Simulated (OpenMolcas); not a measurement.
# C2H4F2 (1,1-difluoroethane) at HF/ANO-R2 (sfX2C, RICD fitting, fitting threshold 0.0001)

What is the energy change on altering one bond length of C2H4F2 (1,1-difluoroethane) at HF/ANO-R2 (sfX2C, RICD fitting, fitting threshold 0.0001)? 

Program for the calculation: OpenMolcas 26.06.

### Step 1. The structure to begin with

The species is C2H4F2 (8 atoms), meant as a singlet with charge 0. SMILES: `CC(F)F`. The shape is that of a PBE0-D4/def2-TZVP optimisation.

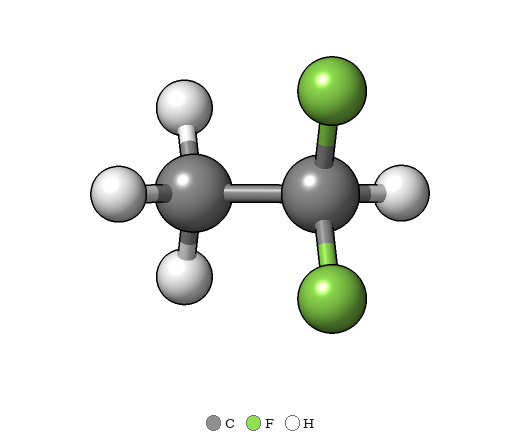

Viewed from a chosen angle; carbon grey, fluorine green, hydrogen white.

### Step 2. The energy at HF/ANO-R2 (sfX2C, RICD fitting, fitting threshold 0.0001)

job.input

```
* C2H4F2 Hartree-Fock
&GATEWAY
COORD
8
bohr
C      0.00623610     1.46945103     0.04403062
C     -0.09826576    -1.35720130    -0.01549575
F      1.74894153    -2.34968546     1.47228562
F      0.31785193    -2.21494799    -2.40354266
H      1.85457722     2.10118648    -0.61491688
H     -0.29706495     2.14068175     1.96871668
H     -1.45697884     2.24990792    -1.17918910
H     -1.90125345    -2.14748477     0.62266476
BASIS=ANO-R2
GROUP=NoSym
RICD
CDTHRESHOLD=0.0001
&SEWARD
&SCF
PRORBITALS=1 1
```

Run with:

```console
$ export MOLCAS_MEM=1860
$ pymolcas job.input > job.log
```

Standard output:

```text
--- Start Module: gateway ---
[...]
--- Stop Module: gateway /rc=_RC_ALL_IS_WELL_ ---
--- Start Module: seward ---
[...]
      Basis functions          188
--- Stop Module: seward /rc=_RC_ALL_IS_WELL_ ---
[...]
--- Start Module: scf ---
[...]
       Convergence after  10 Iterations
[...]
::    Total SCF energy                               -277.2780573103
[...]
      Total spin, S                                     0.0000000000
[...]
      Total electronic charge=   34.000000
      Total            charge=   -0.000000
[...]
      Dipole Moment (debye):
      Origin of the operator (angstrom)=    0.2913   -0.6491   -0.1326
                   X= -1.6125E+00               Y=  1.7589E+00               Z=  6.5699E-01           Total=  2.4750E+00
      Quadrupole Moment (debye*angstrom):
[...]
--- Stop Module: scf /rc=_RC_ALL_IS_WELL_ ---
[...]
```

Wall time 40 s (1 thread of Intel Xeon Platinum 8259CL at 2.50GHz (Skylake/Cascade Lake), shared host); peak memory 0.26 GiB.

### Step 3. The distorted shape, same level

job.input

```
>>> EXPORT MOLCAS_PRINT=2

&GATEWAY
 Coord
 8
 bohr
 C     -0.91740534     1.96571390    -0.69989031
 C     -1.02190720    -0.86093844    -0.75941668
 F      1.74894153    -2.34968546     1.47228562
 F     -0.60578950    -1.71868512    -3.14746358
 H      0.93093578     2.59744935    -1.35883781
 H     -1.22070638     2.63694462     1.22479575
 H     -2.38062028     2.74617079    -1.92311003
 H     -2.82489489    -1.65122190    -0.12125617
 Basis=ANO-R2
 Group=NoSym
 RICD
 CDThreshold=0.0001

&SEWARD

&SCF
 PrOrbitals=1 1
```

Run with:

```console
$ export MOLCAS_MEM=1860
$ pymolcas job.input > job.log
```

Standard output:

```text
--- Start Module: gateway ---
[...]
--- Stop Module: gateway /rc=_RC_ALL_IS_WELL_ ---
--- Start Module: seward ---
[...]
      Basis functions          188
--- Stop Module: seward /rc=_RC_ALL_IS_WELL_ ---
[...]
--- Start Module: scf ---
[...]
       Convergence after  13 Iterations
[...]
::    Total SCF energy                               -277.1520801633
[...]
      Total spin, S                                     0.0000000000
[...]
      Total electronic charge=   34.000000
      Total            charge=   -0.000000
[...]
      Dipole Moment (debye):
      Origin of the operator (angstrom)=   -0.0568   -0.4621   -0.4130
                   X= -4.2531E+00               Y=  3.5944E+00               Z= -1.7136E+00           Total=  5.8262E+00
      Quadrupole Moment (debye*angstrom):
[...]
--- Stop Module: scf /rc=_RC_ALL_IS_WELL_ ---
[...]
```

Wall time 46 s (1 thread of Intel Xeon Platinum 8259CL at 2.50GHz (Skylake/Cascade Lake), shared host); peak memory 0.26 GiB.

### Step 4. Outcome

At HF/ANO-R2 (sfX2C, RICD fitting, fitting threshold 0.0001):

| quantity | value |
| --- | --- |
| first shape: total energy | -277.27806 Eh |
| first shape: dipole moment | 2.47 D |
| first shape: HOMO energy | -14.02 eV |
| first shape: LUMO energy | 2.05 eV |
| first shape: HOMO–LUMO gap | 16.07 eV |
| distorted shape: total energy | -277.15208 Eh |
| distorted shape: dipole moment | 5.83 D |
| distorted shape: HOMO energy | -13.35 eV |
| distorted shape: LUMO energy | 1.45 eV |
| distorted shape: HOMO–LUMO gap | 14.81 eV |
| energy change with the C2–F3 bond stretched from 1.361 to 2.041 Å | 3.428 eV |

With the C2–F3 bond stretched from 1.361 to 2.041 Å the energy rises by 3.43 eV (331 kJ/mol). The first shape isn't relaxed at this level, so the change isn't measured from a minimum. Mulliken charges (first shape) run from -0.30 on F3 to +0.43 on C2; they depend strongly on the basis.
